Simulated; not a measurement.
# Run report: ZnNH$_{4}$OF, geometry relaxation

The run: geometry relaxation of ZnNH$_{4}$OF. Method and program: UKS B3LYP-D4/def2-SVP.

The input holds or restrains some coordinates. It belongs to a series of runs on one base structure; here: pulled along the bonds that form and break, towards end B. Figures and captions count atoms from 1; the log counts them from 0 in places.

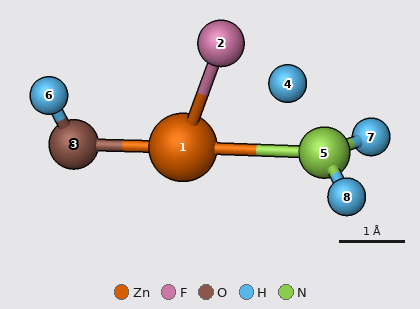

**Figure 1.** The structure as given in the input (ball-and-stick view, seen at a tilt; atoms are numbered from 1 in the order of the input). Sticks mark near contacts.

Input file
```yaml
crystal:
  periodic: [false, false, false]
  atoms:
    - { symbol: Zn, position_ang: [-0.3248, -0.6383, 0.6307] }
    - { symbol: F, position_ang: [-0.9145, 0.434, -1.109] }
    - { symbol: O, position_ang: [-1.598, -1.6168, 1.2722] }
    - { symbol: H, position_ang: [0.2223, 0.8033, -0.9483] }
    - { symbol: "N", position_ang: [1.3105, 0.6788, -0.1813] }
    - { symbol: H, position_ang: [-2.3715, -1.4842, 0.7218] }
    - { symbol: H, position_ang: [2.1005, 0.2916, -0.6718] }
    - { symbol: H, position_ang: [1.5754, 1.5316, 0.2858] }
magnetization:
  spin_polarized: true
basis:
  gaussian: { orbitals: def2-SVP }
hamiltonian:
  xc: b3lyp
  dispersion: d4
relax:
  f_tol: 0.15
  max_steps: 25
  restrain:
    - { distance: [0, 4], at: 1.93, k: 30.0 }
    - { distance: [3, 1], at: 0.88, k: 30.0 }
    - { distance: [0, 1], at: 3.09, k: 30.0 }
    - { distance: [3, 4], at: 2.32, k: 30.0 }
```

Hardware: 2 threads of Intel Xeon Gold (Sapphire Rapids), 16 GiB of memory available, shared host.

Run as:
```bash
dft run input.yaml --threads 2 --pin off --max-ram 3072MiB --backend cpu --events-out ev --progress --plain --runs-dir out
```

Log
```
The last accepted step is kept in [file] (removed where the run ends without a failure and the disk answers)
Engine: dft, x86_64-unknown-linux-gnu
Functional definition: B3LYP
  parameter a0 = 0.2
  parameter ax = 0.72
  parameter ac = 0.81
  exchange = (1 - a0 - ax)*slater_x + ax*b88_x + a0*exact_x
  correlation = (1 - ac)*vwn_rpa_c + ac*lyp_c
980 factors; integrals over basis functions are off by at most 2.9e-4 eV
mean field evaluation 1: about -54715.5664 eV, gradient 6.1e1 eV
mean field evaluation 2: about -54674.0299 eV, gradient 1.1e2 eV
mean field evaluation 4: about -54728.4839 eV, gradient 8.6e0 eV
mean field evaluation 8: about -54728.8026 eV, gradient 1.9e-1 eV
mean field evaluation 16: about -54728.8028 eV, gradient 1.6e-5 eV
mean field -54728.80279397 eV, -2011.2464061634 hartree, gradient 1.6e-5 eV, S^2 0.000000; 0 other end points of the search recorded, 0 dependent functions left out
the calculation of the forces begins
reference -54728.80304282 eV, -2011.2464153086 hartree; 29, 29 occupied and 64, 64 virtual orbitals, 980 factors
relax step   1: F+E_penalty+E_count = -54728.96907608 eV  Δ(F+E_penalty+E_count) = +0.000e0 eV  max|allowed force component| = 2.918e0 eV/Å  E_restraint = 31.54334725 eV  max|allowed force component, restraints' pulls added| = 3.256e1 eV/Å  Δτ_max = 0.0000 Å  (29 SCF iters, accepted)
  distance Zn 0 - N 4 = 2.2513 Å
  distance H 3 - F 1 = 1.2060 Å
  distance Zn 0 - F 1 = 2.1270 Å
  distance H 3 - N 4 = 1.3371 Å
these checks for a lower state are left out or cut short: starts, cluster_reference, orbital_swaps, neighbouring_geometries, increment
980 factors; integrals over basis functions are off by at most 3.9e-4 eV
mean field -54728.55612324 eV, -2011.2373411815 hartree, gradient 1.7e-5 eV, S^2 0.000000; 0 other end points of the search recorded, 0 dependent functions left out
[... from here on the field's lines of each further geometry are left out, up to the last ...]
relax step   2: F+E_penalty+E_count = -54728.72067267 eV  Δ(F+E_penalty+E_count) = +2.484e-1 eV  max|allowed force component| = 2.376e0 eV/Å  E_restraint = 13.93788009 eV  max|allowed force component, restraints' pulls added| = 2.217e1 eV/Å  Δτ_max = 0.1948 Å  (38 SCF iters, accepted)
relax step   3: F+E_penalty+E_count = -54728.58502780 eV  Δ(F+E_penalty+E_count) = +1.356e-1 eV  max|allowed force component| = 1.452e0 eV/Å  E_restraint = 4.01294126 eV  max|allowed force component, restraints' pulls added| = 8.574e0 eV/Å  Δτ_max = 0.1947 Å  (37 SCF iters, accepted)
relax step   4: F+E_penalty+E_count = -54728.52578322 eV  Δ(F+E_penalty+E_count) = +5.924e-2 eV  max|allowed force component| = 3.175e0 eV/Å  E_restraint = 0.09913926 eV  max|allowed force component, restraints' pulls added| = 3.531e0 eV/Å  Δτ_max = 0.1937 Å  (32 SCF iters, accepted)
relax step   5: F+E_penalty+E_count = -54728.82447242 eV  Δ(F+E_penalty+E_count) = -2.987e-1 eV  max|allowed force component| = 1.234e0 eV/Å  E_restraint = 0.05657242 eV  max|allowed force component, restraints' pulls added| = 1.234e0 eV/Å  Δτ_max = 0.1943 Å  (30 SCF iters, accepted)
relax step   6: F+E_penalty+E_count = -54728.98398858 eV  Δ(F+E_penalty+E_count) = -1.595e-1 eV  max|allowed force component| = 1.526e0 eV/Å  E_restraint = 0.04573854 eV  max|allowed force component, restraints' pulls added| = 4.137e-1 eV/Å  Δτ_max = 0.2000 Å  (31 SCF iters, accepted)
relax step   7: F+E_penalty+E_count = -54729.00626714 eV  Δ(F+E_penalty+E_count) = -2.228e-2 eV  max|allowed force component| = 1.421e0 eV/Å  E_restraint = 0.03747143 eV  max|allowed force component, restraints' pulls added| = 1.422e-1 eV/Å  Δτ_max = 0.0965 Å  (30 SCF iters, accepted)
relax step   8: F+E_penalty+E_count = -54728.99296197 eV  Δ(F+E_penalty+E_count) = +1.331e-2 eV  max|allowed force component| = 7.767e-1 eV/Å  E_restraint = 0.04360937 eV  max|allowed force component, restraints' pulls added| = 7.243e-1 eV/Å  Δτ_max = 0.1907 Å  (31 SCF iters, rejected (line search))
relax step   9: F+E_penalty+E_count = -54729.01172656 eV  Δ(F+E_penalty+E_count) = -5.459e-3 eV  max|allowed force component| = 9.899e-1 eV/Å  E_restraint = 0.04386740 eV  max|allowed force component, restraints' pulls added| = 5.595e-1 eV/Å  Δτ_max = 0.0915 Å  (31 SCF iters, rejected (line search))
the calculation of the forces begins
reference -54728.85844498 eV, -2011.2484513002 hartree; 29, 29 occupied and 64, 64 virtual orbitals, 980 factors
relax step  10: F+E_penalty+E_count = -54729.01237399 eV  Δ(F+E_penalty+E_count) = -6.107e-3 eV  max|allowed force component| = 1.266e0 eV/Å  E_restraint = 0.03919466 eV  max|allowed force component, restraints' pulls added| = 1.353e-1 eV/Å  Δτ_max = 0.0439 Å  (33 SCF iters, accepted)
  distance Zn 0 - N 4 = 1.9001 Å
  distance H 3 - F 1 = 0.9180 Å
  distance Zn 0 - F 1 = 3.0831 Å
  distance H 3 - N 4 = 2.3051 Å
980 factors; integrals over basis functions are off by at most 3.7e-4 eV
mean field evaluation 96: about -54728.8582 eV, gradient 2.2e-3 eV
```

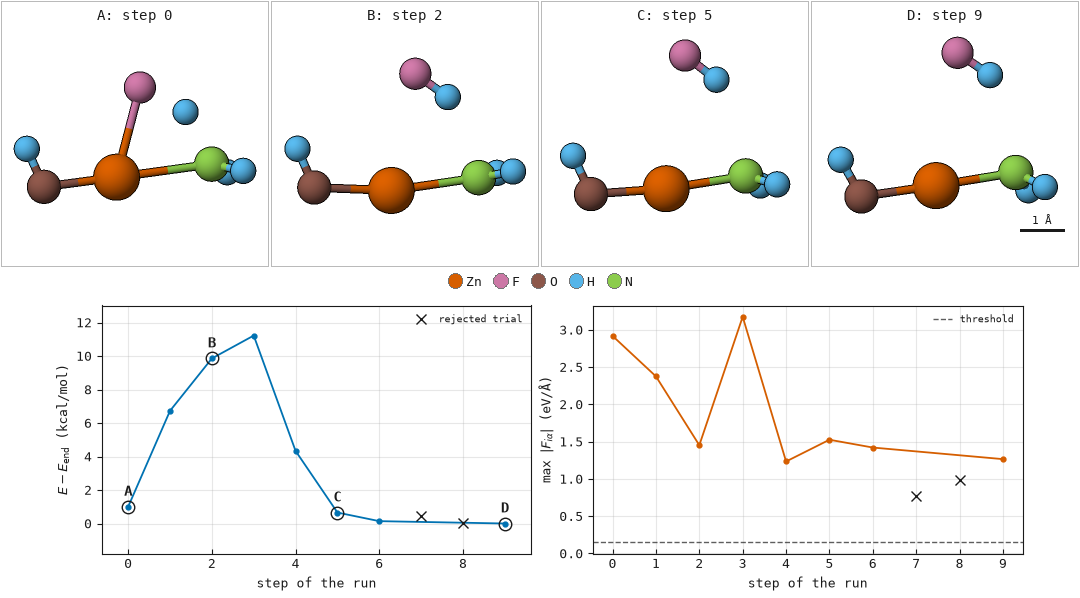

**Figure 2.** Frames of the restrained relaxation (ball-and-stick view, seen at a tilt) above the curves, on which the letters mark them (the first geometry is step 0 here and step 1 in the log).

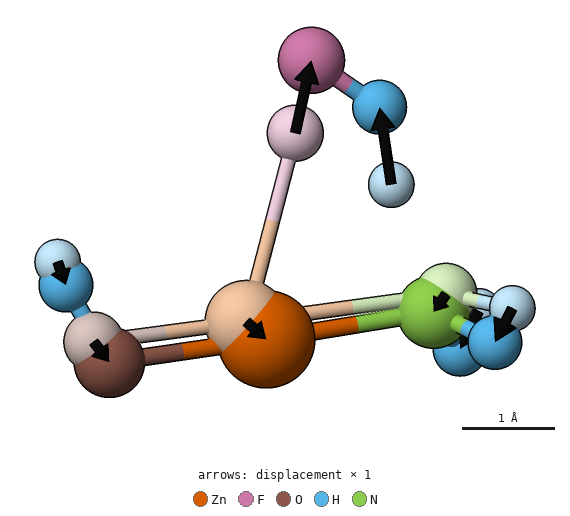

**Figure 3.** Start (faint) and end (solid) with the displacements as black arrows, at true length (ball-and-stick view, seen at a tilt). The two geometries are laid on each other by the best rigid fit. The largest move after the best rigid fit is that of H4, 0.85 Å. By element the largest moves are H 0.85 Å, F 0.81 Å, Zn 0.29 Å, O 0.28 Å, N 0.24 Å. Among the contacts that change: Zn1–F2 2.127 → 3.083 Å, Zn1–N5 2.251 → 1.900 Å, F2–H4 1.206 → 0.918 Å, Zn1–O3 1.729 → 1.777 Å. New bonds form: F2–H4 (1.21 → 0.92 Å). Among the angles that change: Zn1–N5–H7 121.4° → 114.5°, Zn1–O3–H6 107.6° → 111.7°, H7–N5–H8 110.2° → 106.5°. Over 9 geometry steps the energy falls by 1.00 kcal/mol. Largest force component: 2.9 eV/Å at the start, 1.3 eV/Å at the end. The line search rejected the trial steps at points 7, 8 (counted from 0) and went back. (Atoms are counted from 1 in the order of the input.)

```
mean field -54728.85820047 eV, -2011.2484423148 hartree, gradient 1.4e-5 eV, S^2 0.000000; 1 other end points of the search recorded, 0 dependent functions left out
the calculation of the forces begins
reference -54728.85844498 eV, -2011.2484513002 hartree; 29, 29 occupied and 64, 64 virtual orbitals, 980 factors
Total energy: -54729.01261849 eV, -2011.2541170725 hartree
Atom 0 at    -0.055436    -0.577310     0.737318 Å, force     0.565871     0.612357    -0.502908 eV/Å
Atom 1 at    -1.186163     0.838597    -1.757157 Å, force    -0.883988    -0.301416    -0.061158 eV/Å
Atom 2 at    -1.339579    -1.606185     1.407571 Å, force     0.003144     0.011841    -0.014815 eV/Å
Atom 3 at    -0.310239     1.045195    -1.575893 Å, force     1.265525     0.122288     0.506576 eV/Å
Atom 4 at     1.296909     0.531691    -0.005306 Å, force    -0.875202    -0.413894     0.045593 eV/Å
Atom 5 at    -2.152496    -1.549903     0.885862 Å, force     0.006059    -0.013871     0.021213 eV/Å
Atom 6 at     2.138102     0.032197    -0.302165 Å, force    -0.057683     0.014313     0.015440 eV/Å
Atom 7 at     1.608802     1.285718     0.609869 Å, force    -0.023726    -0.031618    -0.009942 eV/Å
Dipole moment:     0.487021     0.144751     0.071697 e Å
```

Trajectory as extended XYZ (Å, eV, eV/Å), 10 frames, from step=1 to step=10
```
8
Properties=species:S:1:pos:R:3:forces:R:3 step=1 energy=-54728.96908
Zn   -0.3248   -0.6383    0.6307    2.1006   2.5198  -2.1541
F    -0.9145    0.4340   -1.1090    0.4397  -0.1187   0.4042
O    -1.5980   -1.6168    1.2722   -0.5958  -1.0822   1.1159
H     0.2223    0.8033   -0.9483    0.6604  -0.3873   0.8664
N     1.3105    0.6788   -0.1813   -2.9185  -1.0659  -0.2098
H    -2.3715   -1.4842    0.7218   -0.4123   0.0378  -0.2643
H     2.1005    0.2916   -0.6718    0.4954  -0.2420  -0.1040
H     1.5754    1.5316    0.2858    0.2305   0.3386   0.3458
8
Properties=species:S:1:pos:R:3:forces:R:3 step=2 energy=-54728.72067
Zn   -0.2013   -0.6698    0.7425    1.6328   1.9981  -1.6720
F    -0.9495    0.5404   -1.2684    1.7270   0.2429   0.6689
O    -1.5930   -1.6229    1.2827   -0.0500  -0.2917   0.3519
H     0.0587    0.8101   -1.0483   -1.0788  -0.6808   0.2625
N     1.3580    0.5997   -0.0520   -2.3758  -0.8755  -0.1923
H    -2.3653   -1.4791    0.7180    0.0950   0.0828  -0.0722
H     2.1096    0.2887   -0.6676    0.0267  -0.2442   0.3218
H     1.5828    1.5328    0.2931    0.0232  -0.2317   0.3313
8
Properties=species:S:1:pos:R:3:forces:R:3 step=3 energy=-54728.58503
Zn   -0.0835   -0.6924    0.8396    0.7838   1.4458  -1.3759
F    -0.9705    0.6220   -1.3869   -1.1697  -0.3503  -0.2029
O    -1.5837   -1.6190    1.2821    0.6467   0.1594   0.1170
H    -0.0947    0.8342   -1.1658    1.4524   0.1117   0.6719
N     1.4098    0.5228    0.0769   -1.1792  -0.3123  -0.2812
H    -2.3604   -1.4760    0.7163    0.4147   0.1808  -0.0377
H     2.1039    0.2840   -0.6600   -0.6235  -0.2777   0.8214
H     1.5789    1.5244    0.2978   -0.3252  -0.9575   0.2874
8
Properties=species:S:1:pos:R:3:forces:R:3 step=4 energy=-54728.52578
Zn    0.0327   -0.6907    0.9097   -0.3762   0.7102  -1.0650
F    -1.0418    0.7081   -1.5395   -2.9573  -0.6916  -0.7739
O    -1.5210   -1.5992    1.2885    0.8832   0.2753   0.0968
H    -0.2059    0.8973   -1.3114    3.1750   0.5227   1.1179
N     1.4367    0.4360    0.2051   -0.2974   0.3861  -0.6843
H    -2.3023   -1.4597    0.7236    0.6200   0.2259   0.0118
H     2.0588    0.2432   -0.6091   -0.6534  -0.4203   0.8819
H     1.5427    1.4650    0.3332   -0.3940  -1.0083   0.4148
8
Properties=species:S:1:pos:R:3:forces:R:3 step=5 energy=-54728.82447
Zn   -0.0162   -0.6320    0.8134    0.4725   0.6471  -0.5558
F    -1.1602    0.7680   -1.6814   -0.4777  -0.1682  -0.0465
O    -1.4494   -1.5819    1.3123    0.3415   0.0687   0.0817
H    -0.3165    0.8476   -1.3084    0.9200   0.0942   0.3928
N     1.4019    0.4472    0.1733    0.0396   0.5072  -0.6625
H    -2.2249   -1.4561    0.7472    0.1431   0.0902  -0.0508
H     2.1467    0.1746   -0.5118   -0.9820  -0.0051   0.8981
H     1.6185    1.4327    0.4554   -0.4570  -1.2341  -0.0570
8
Properties=species:S:1:pos:R:3:forces:R:3 step=6 energy=-54728.98399
Zn   -0.0258   -0.6000    0.7956    0.7067   0.7280  -0.6194
F    -1.1888    0.7827   -1.7038   -0.8356  -0.2737  -0.0982
O    -1.3890   -1.5812    1.3691   -0.0229  -0.0335   0.0256
H    -0.3184    0.9645   -1.4706    1.2370   0.1224   0.5302
N     1.3337    0.5008    0.0645   -1.5257  -0.3889   0.0359
H    -2.1552   -1.4894    0.7837    0.0478  -0.0028   0.0412
H     2.1277    0.0826   -0.4021    0.2695  -0.1041   0.0224
H     1.6155    1.3401    0.5637    0.1233  -0.0473   0.0622
8
Properties=species:S:1:pos:R:3:forces:R:3 step=7 energy=-54729.00627
Zn   -0.0574   -0.5788    0.7414    0.6750   0.6406  -0.4812
F    -1.1875    0.8254   -1.7621   -1.0136  -0.3343  -0.1169
O    -1.3506   -1.6023    1.4003    0.0167   0.0132  -0.0104
H    -0.3207    1.0208   -1.5409    1.4210   0.1747   0.5555
N     1.3052    0.5272    0.0158   -1.1121  -0.4253  -0.0478
H    -2.1549   -1.5373    0.8674   -0.0341  -0.0232   0.0124
H     2.1378    0.0537   -0.3261    0.0722  -0.1422  -0.0447
H     1.6280    1.2913    0.6042   -0.0250   0.0964   0.1332
8
Properties=species:S:1:pos:R:3:forces:R:3 step=8 energy=-54728.99296 accepted=F
Zn   -0.0743   -0.5935    0.7464    0.5104   0.6291  -0.5356
F    -1.1289    0.8689   -1.7618   -0.5422  -0.1868  -0.0363
O    -1.3280   -1.6387    1.4542   -0.0260   0.0352  -0.0641
H    -0.2486    1.1379   -1.6731    0.7767  -0.0572   0.4955
N     1.2575    0.5262   -0.0166   -0.5412  -0.3669   0.0910
H    -2.1558   -1.5989    0.9527    0.0581  -0.0162   0.0513
H     2.1030    0.0210   -0.3076   -0.1821   0.1057   0.0810
H     1.5750    1.2770    0.6059   -0.0537  -0.1429  -0.0827
8
Properties=species:S:1:pos:R:3:forces:R:3 step=9 energy=-54729.01173 accepted=F
Zn   -0.0611   -0.5748    0.7299    0.5019   0.6024  -0.4802
F    -1.1892    0.8753   -1.7449   -0.6367  -0.2268   0.0042
O    -1.3303   -1.6127    1.4181   -0.0037   0.0230  -0.0439
H    -0.2891    1.0377   -1.6251    0.9899   0.0552   0.4616
N     1.2859    0.5392   -0.0176   -0.5644  -0.4625   0.0882
H    -2.1504   -1.5676    0.9058    0.0303  -0.0119   0.0350
H     2.1342    0.0233   -0.2856   -0.2307   0.1304   0.0548
H     1.6000    1.2796    0.6195   -0.0864  -0.1098  -0.1197
8
Properties=species:S:1:pos:R:3:forces:R:3 step=10 energy=-54729.01237
Zn   -0.0554   -0.5773    0.7373    0.5659   0.6124  -0.5029
F    -1.1862    0.8386   -1.7572   -0.8840  -0.3014  -0.0612
O    -1.3396   -1.6062    1.4076    0.0031   0.0118  -0.0148
H    -0.3102    1.0452   -1.5759    1.2655   0.1223   0.5066
N     1.2969    0.5317   -0.0053   -0.8752  -0.4139   0.0456
H    -2.1525   -1.5499    0.8859    0.0061  -0.0139   0.0212
H     2.1381    0.0322   -0.3022   -0.0577   0.0143   0.0154
H     1.6088    1.2857    0.6099   -0.0237  -0.0316  -0.0099
```

Key numbers

| quantity | value |
| --- | --- |
| outcome | converged under the restraints of the input |
| total energy | −54729.0126 eV |
| mean-field energy | −54728.8584 eV |
| largest force (length of the vector) at the end, held atoms and coordinates included | 1.369 eV/Å |
| wall time | 21 s (CPU time 41 s) |
| peak memory | 0.3 GiB |
